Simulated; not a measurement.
# How settings change the result for random zinc-blende (Ga, In, Al)As solid solution (64 atoms), part 3 of 3

One fixed geometry of random zinc-blende (Ga, In, Al)As solid solution (64 atoms) is solved on a ladder of settings. A setting counts as converged where the r.m.s. difference of forces stays under 1 % of the r.m.s. force.

Kohn-Sham DFT, PBE, PAW (set soft_2), plane waves.

The cell: 10 In, 32 As, 11 Ga and 11 Al. The host structure and its lattice constant were typed by rule, without a check against the phase diagram. Only the Γ point is sampled in the main run, in a cell whose shortest periodic width is 12 Å.

So far. Step 8 (Norm-conserving potentials (1143 eV)): Forces differ from the reference by 5.3 meV/Å r.m.s., 0.49 % of their size; the pressure by +0.075 GPa. It took 23 s and 10 cycles; the reference's time can't be set against it, since the two runs asked for unlike analyses. Step 9 (With scf.mixing.preconditioner = "none"): Forces differ from the reference by 0.007 meV/Å r.m.s., 6.0e-4 % of their size, well within a tolerance of 1 %.

**11. The reference in detail**

The comparisons rest on this run, so its electronic structure is set out here.

Length of the force by element:

| element | coordination | atoms | mean length of the force (eV/Å) | spread | least | most |
| --- | --- | --- | --- | --- | --- | --- |
| Al | all | 11 | 1.24 | 0.789 | 0.146 | 2.98 |
| As | all | 32 | 1.94 | 0.981 | 0.361 | 4.39 |
| Ga | all | 11 | 1.24 | 0.398 | 0.620 | 1.84 |
| In | all | 10 | 1.71 | 0.859 | 0.446 | 3.56 |

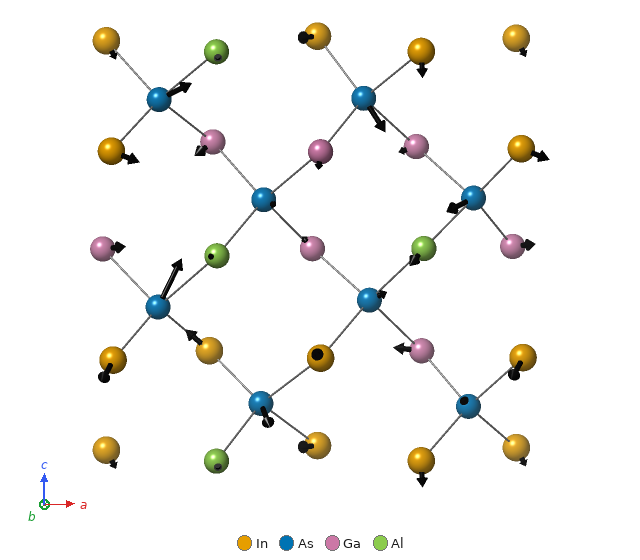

Forces as arrows; the longest in the cell is 4.39 eV/Å. Drawn is a slice 5 Å thick, seen along the normal of the ac plane. Bonds to atoms that aren't drawn are left out.

Löwdin charges by element (they lack the spilled electrons, 0.023 e an atom on average):

```
element  coordination  atoms  mean charge (e)  spread   least     most
     Al           all     11            0.406  0.0175   0.381    0.438
     As           all     32           -0.232  0.0693  -0.350  -0.0704
     Ga           all     11           0.0986  0.0152  0.0773    0.127
     In           all     10            0.333  0.0108   0.320    0.359
```

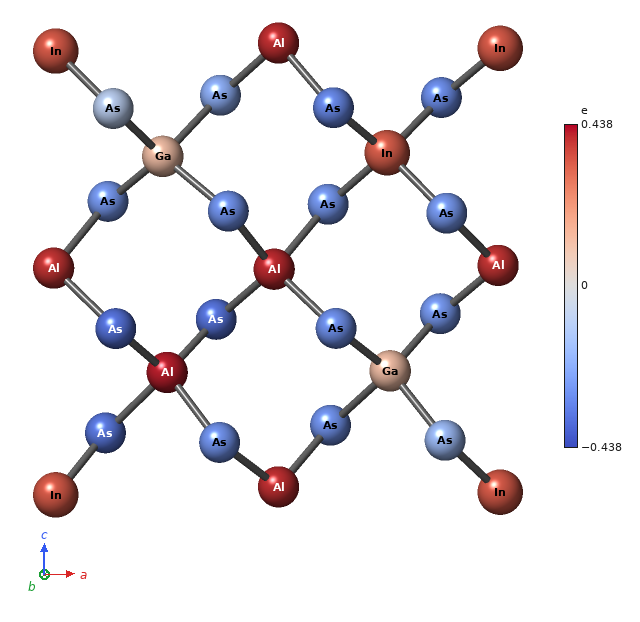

Atoms coloured by Löwdin charge. Drawn is a slice 5 Å thick, seen along the normal of the ac plane.

Charge against the make-up of the first shell:

| Ga neighbours of As | atoms | mean charge (e) |
| --- | --- | --- |
| 0 | 5 | -0.325 |
| 1 | 14 | -0.261 |
| 2 | 9 | -0.189 |
| 3 | 4 | -0.112 |

States in the cell by windows of 1 eV, zero at the Fermi level; the larger projections on atomic orbitals stand beside the total:

| from (eV) | to (eV) | total | As p | Al p | Ga p | In p | Ga s | As s |
| --- | --- | --- | --- | --- | --- | --- | --- | --- |
| -14 | -13 | 0.0 | 0.0 | 0.0 | 0.0 | 0.0 | 0.0 | 0.0 |
| -13 | -12 | 4.6 | 0.1 | 0.2 | 0.2 | 0.2 | 0.4 | 2.5 |
| -12 | -11 | 28.1 | 0.8 | 1.9 | 1.8 | 1.9 | 1.7 | 16.3 |
| -11 | -10 | 30.2 | 0.4 | 2.2 | 2.3 | 2.3 | 0.7 | 20.0 |
| -10 | -9 | 1.1 | 0.0 | 0.1 | 0.1 | 0.0 | 0.0 | 0.8 |
| -9 | -8 | 0.0 | 0.0 | 0.0 | 0.0 | 0.0 | 0.0 | 0.0 |
| -8 | -7 | 1.0 | 0.4 | 0.0 | 0.0 | 0.0 | 0.4 | 0.0 |
| -7 | -6 | 23.0 | 10.8 | 0.5 | 0.5 | 0.6 | 5.3 | 0.5 |
| -6 | -5 | 25.5 | 12.2 | 0.8 | 0.8 | 0.7 | 2.5 | 2.1 |
| -5 | -4 | 9.7 | 4.9 | 0.3 | 0.3 | 0.2 | 0.8 | 1.4 |
| -4 | -3 | 50.8 | 30.1 | 5.6 | 5.7 | 5.2 | 0.6 | 1.0 |
| -3 | -2 | 20.4 | 13.7 | 2.1 | 2.5 | 1.7 | 0.0 | 0.0 |
| -2 | -1 | 52.8 | 38.8 | 4.7 | 4.8 | 3.7 | 0.0 | 0.1 |
| -1 | 0 | 8.9 | 7.4 | 0.3 | 0.4 | 0.5 | 0.0 | 0.1 |
| 0 | 1 | 11.5 | 1.1 | 1.5 | 1.2 | 1.0 | 1.7 | 2.7 |
| 1 | 2 | 21.7 | 4.1 | 3.0 | 3.0 | 2.4 | 2.2 | 1.8 |
| 2 | 3 | 33.1 | 7.2 | 4.8 | 4.1 | 3.1 | 1.8 | 3.5 |
| 3 | 4 | 22.5 | 5.6 | 4.5 | 4.0 | 2.9 | 0.4 | 0.6 |

Between -26 and -14 eV lie 210 more states.

The stored curve holds about 466 of the 786 electrons; the rest, give or take the few that broadening carries across the Fermi level, lie in deeper levels below its range.

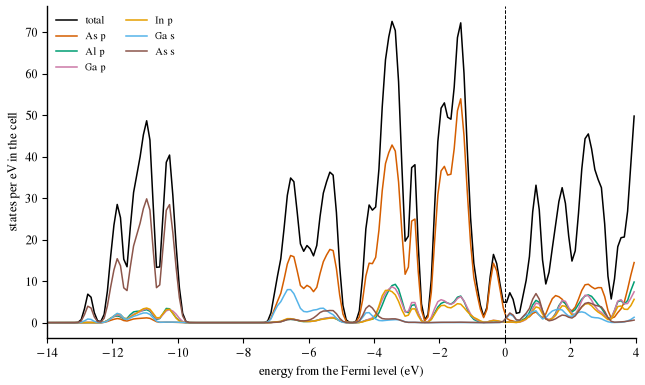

Total and projected density of states, with the broadening of the input.

The levels nearest the highest filled one (over half full), pooled over k-points and spins:

| level less the highest filled one (eV) | occupation |
| --- | --- |
| -0.932 | 2 |
| -0.886 | 2 |
| -0.692 | 2 |
| -0.196 | 2 |
| -0.180 | 2 |
| 0 | 2 |
| 0.347 | 0 |
| 0.798 | 0 |
| 1.00 | 0 |
| 1.06 | 0 |
| 1.12 | 0 |
| 1.14 | 0 |

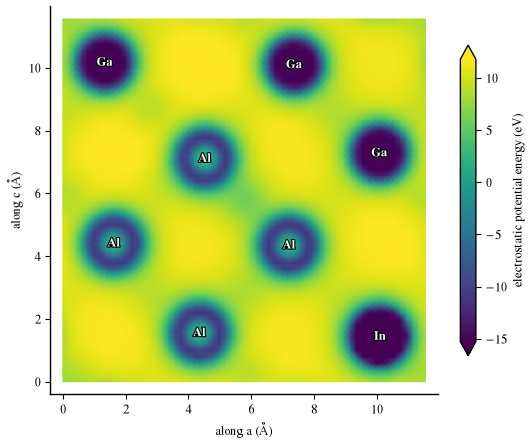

Electrostatic potential energy in the ac plane at fractional y = 0.246, with atoms of In and Ga and Al within 0.2 Å of it. With pseudopotentials it is smooth inside the atoms' cores, unlike the true potential. The map starts off the cell's origin, so that atoms lie inside it.

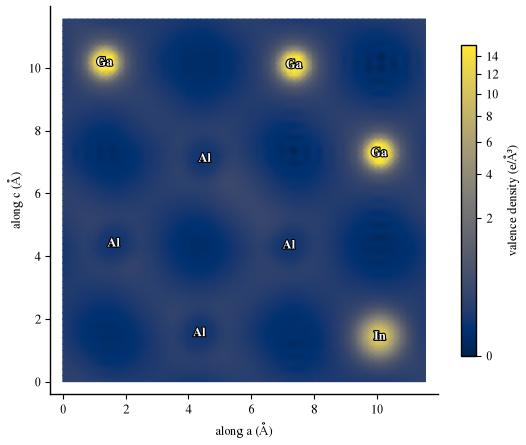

Valence density in the ac plane at fractional y = 0.246, with atoms of In and Ga and Al within 0.2 Å of it. It is the smooth field of the valence electrons, not physical close to the nuclei. The map starts off the cell's origin, so that atoms lie inside it. The colour scale is stretched toward low values.

Mean Löwdin charges: Al +0.41, As -0.23, Ga +0.10, In +0.33 e. Charges this small depend on the projection, at times even in sign. The charge on As changes by +0.071 e for each Ga neighbour that takes the place of another kind, on average.

**12. Distances and neighbours**

Bonds and neighbours are counted at the geometry of the runs.

Density 4.96 g/cm³, 24.1 Å³ an atom.

g(r), total and by pair (bins of 0.2 Å):

```
r (Å)  total  As-As  As-Al  As-Ga  As-In  Al-Al  Al-Ga
 2.20   0.06   0.00   0.35   0.00   0.00   0.00   0.00
 2.40   3.21   0.00   5.61   6.27   7.49   0.00   0.00
 2.60   2.62   0.00   5.79   5.33   4.58   0.00   0.00
 2.80   0.24   0.00   0.47   0.70   0.23   0.00   0.00
 3.00   0.00   0.00   0.00   0.00   0.00   0.00   0.00
 3.20   0.00   0.00   0.00   0.00   0.00   0.00   0.00
 3.40   0.00   0.00   0.00   0.00   0.00   0.00   0.00
 3.60   0.00   0.00   0.00   0.00   0.00   0.00   0.00
 3.80   0.42   0.65   0.00   0.00   0.00   2.04   1.03
 4.00   3.48   7.21   0.00   0.00   0.00   9.44   5.31
 4.20   2.81   5.62   0.00   0.00   0.00   3.50   7.26
 4.40   0.22   0.32   0.00   0.09   0.10   0.00   0.79
 4.60   1.09   0.00   2.27   2.09   2.15   0.00   0.00
 4.80   3.21   0.00   6.50   6.07   6.72   0.00   0.00
 5.00   0.69   0.00   1.27   1.76   1.09   0.00   0.00
 5.20   0.00   0.00   0.00   0.00   0.00   0.00   0.00
 5.40   0.01   0.04   0.00   0.00   0.00   0.00   0.00
 5.60   0.43   0.72   0.00   0.00   0.00   1.29   0.64
 5.80   1.06   2.33   0.00   0.00   0.00   3.02   1.81
 6.00   0.34   0.34   0.33   0.24   0.16   0.57   0.29
 6.20   1.45   0.03   2.92   2.92   2.83   0.00   0.00
 6.40   1.24   0.00   2.40   2.40   2.63   0.00   0.00
 6.60   0.10   0.00   0.16   0.24   0.18   0.00   0.00
 6.80   0.26   0.49   0.00   0.00   0.00   0.43   0.54
 7.00   2.44   4.99   0.00   0.00   0.00   3.92   5.15
 7.20   1.94   3.59   0.10   0.43   0.11   2.38   3.94
 7.40   1.29   0.13   2.48   2.33   2.54   0.18   0.09
 7.60   1.27   0.00   2.58   2.51   2.54   0.00   0.00
```

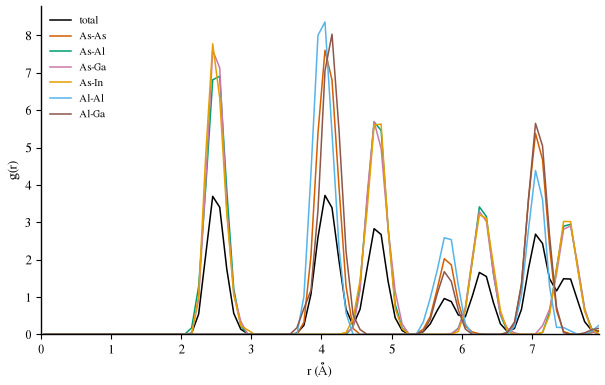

Pair distribution functions, lightly smoothed.

Bonds by pair of elements; cutoffs follow the first minimum of g(r), held within bounds set by covalent radii, and pairs that aren't listed don't count as bonded:

```
pair A-B  cutoff (Å)  bonds  mean length (Å)  spread (Å)  shortest (Å)  B about A  A about B
   As-Al        3.08     44             2.52       0.099          2.24       1.38          4
   As-Ga        3.12     44             2.50       0.098          2.31       1.38          4
   As-In        3.23     40             2.50        0.11          2.30       1.25          4
```

How many atoms have how many bonded neighbours:

| element | mean | 4 |
| --- | --- | --- |
| Al | 4 | 11 |
| As | 4 | 32 |
| Ga | 4 | 11 |
| In | 4 | 10 |

Bond angles (no mean is given where the spread exceeds 20°):

```
   angle  count  mean (°)  spread (°)
As-Ga-As     66       109           4
As-Al-As     66       109         3.9
As-In-As     60       109         3.9
Al-As-Ga     48       110         3.7
Ga-As-In     42       109         4.8
```

Rings of the network by King's shortest-path rule, up to 12 atoms, one path for each pair of neighbours; H, halogens, alkali and alkaline-earth atoms are left out, and the last column divides by all other atoms, bonded or not:

```csv
ring size (atoms),rings,per network atom
6,127,1.98
```

First main peaks of g(r), for some of the pairs, lie near 4.08 Å (As-As), 2.51 Å (As-Al), 2.50 Å (As-Ga), 2.47 Å (As-In), 4.05 Å (Al-Al) and 4.12 Å (Al-Ga). With the cutoffs above, all Al atoms have 4, all As atoms have 4, all Ga atoms have 4 and all In atoms have 4 bonded neighbours. The As-Ga-As angle averages 109° with a spread of 4°. All rings counted have 6 atoms.

The surroundings of As20, which bears the longest force, nearest first, numbered as they follow in the input and with coordinates relative to it.

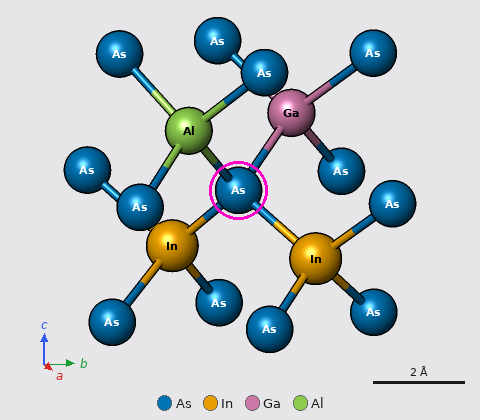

The atoms of the table, within 4.3 Å (arrows a, b, c point along x, y, z); some may hide others; the central atom is ringed.

```csv
atom,x,y,z,distance (Å),bonds,Löwdin charge (e),Fx,Fy,Fz (eV/Å)
As20,0.00,0.00,0.00,0.00,4,-0.25,1.94,1.44,3.66
In19,-1.35,-1.25,-1.38,2.30,4,0.34,-1.07,-3.12,-1.34
In5,1.55,1.46,-1.37,2.53,4,0.36,-1.48,0.62,1.30
Ga9,-1.46,1.46,1.52,2.56,4,0.09,1.40,0.65,0.08
Al31,1.56,-1.41,1.56,2.62,4,0.42,-0.19,0.37,-0.06
As38,-2.80,2.83,0.02,3.98,4,-0.16,-0.42,0.71,1.65
As54,-2.72,-2.92,0.18,4.00,4,-0.26,-0.74,0.73,0.30
As56,-2.80,0.07,-2.86,4.01,4,-0.21,-0.22,0.85,0.30
As24,2.91,0.18,-2.76,4.01,4,-0.30,0.46,-3.35,-1.53
As64,-2.66,0.01,3.02,4.03,4,-0.17,-1.80,1.73,-1.12
As18,0.13,-2.88,-2.87,4.07,4,-0.34,1.58,0.85,1.63
As22,3.02,-2.77,0.06,4.09,4,-0.35,-0.25,-0.71,1.91
As2,0.21,3.01,-2.77,4.10,4,-0.21,-0.18,0.46,-0.61
As6,2.94,2.95,0.00,4.16,4,-0.26,1.45,1.26,1.72
As26,0.21,-2.72,3.14,4.16,4,-0.26,0.05,-1.14,-1.68
As32,2.98,0.05,3.01,4.23,4,-0.14,0.46,0.26,-0.25
As10,0.17,3.01,3.03,4.27,4,-0.15,-0.25,-0.37,-0.68
```

The column of bonds counts only the pairs As-Al within 3.08 Å, As-Ga within 3.12 Å, As-In within 3.23 Å; other neighbours, such as metal atoms beside each other in a compound, aren't counted, and periodic images can show an atom twice.

**13. Summary of results**

```yaml
free_energy_per_atom: -4045.4457 eV/atom
density: 4.963 g/cm³
pressure: 5.298 GPa
r_m_s_force_component: 1.095 eV/Å
spacing_of_highest_filled_and_lowest_empty_level: 0.3472 eV
wall_time_of_the_8_dft_runs: 3.8 min
```

**Reading.** Tightening the reference moves its forces by 0.021 % with a cutoff of 600 eV and 2.6 % with the k-mesh 2×2×2, so it isn't converged in k-sampling. Of the other numerical variants, scf.mixing.preconditioner = "none" (6.0e-4 %) and support functions high (0.025 %) stay within 1 % of the reference; cutoff 200 eV (11 %) lies over 1 %. Among the changes of functional, dispersion, potentials or spin set against this reference, functional BLYP moves the forces most, by 53 meV/Å r.m.s. (4.8 %). At 64 atoms the run with support functions high takes roughly 15 times the time of plane waves (whose run also made extra analyses, so the like-for-like ratio is larger), in 22 SCF cycles against 8. Differences between support functions and plane waves include what basis error the plane-wave run still has.

Between filled and empty levels lie 0.347 eV (at Γ alone); a semilocal functional tends to put such gaps too low. With the cutoffs above, all Al atoms have 4, all As atoms have 4, all Ga atoms have 4 and all In atoms have 4 bonded neighbours.

Caveats: The geometry was built by rule, was displaced at random and isn't relaxed at this level: its force components are 1.1 eV/Å r.m.s. The pressure of 5.3 GPa belongs to a cell and atoms that aren't relaxed at this level.

Wall times in the study that this comes from, which may hold more runs than are used here (Al11In10Ga11As32, 64 atoms), all on 8 threads of AMD EPYC 9R45 (Zen 5), shared host:

| run | level | k-mesh | cutoff | runs | wall time |
| --- | --- | --- | --- | --- | --- |
| SCF and DOS | PBE | 1×1×1 | 420 eV | 2 | 7.2 to 7.4 s each |
| SCF and DOS | BLYP | 1×1×1 | 420 eV | 1 | 7 s |
| SCF and DOS (altered settings) | PBE | 1×1×1 | 200 eV | 1 | 3.3 s |
| SCF and DOS | PBE | 2×2×2 | 420 eV | 1 | 64 s |
| SCF and DOS | PBE | 1×1×1 | 600 eV | 1 | 10 s |
| SCF and DOS | PBE, high-accuracy support functions | 1×1×1 | 420 eV | 1 | 1.8 min |
| SCF and DOS | PBE | 1×1×1 | 1142.9 eV | 1 | 23 s |

[Logs are printed without paths, hosts, clocks, repeated set-up lines and the standing remarks that a program may print on its own settings, such as how far it seeks lower states.]

[Hosts, paths, dates, database ids (printed as entryN), source tags and the programs' standing remarks are cut or masked in the printed files.]
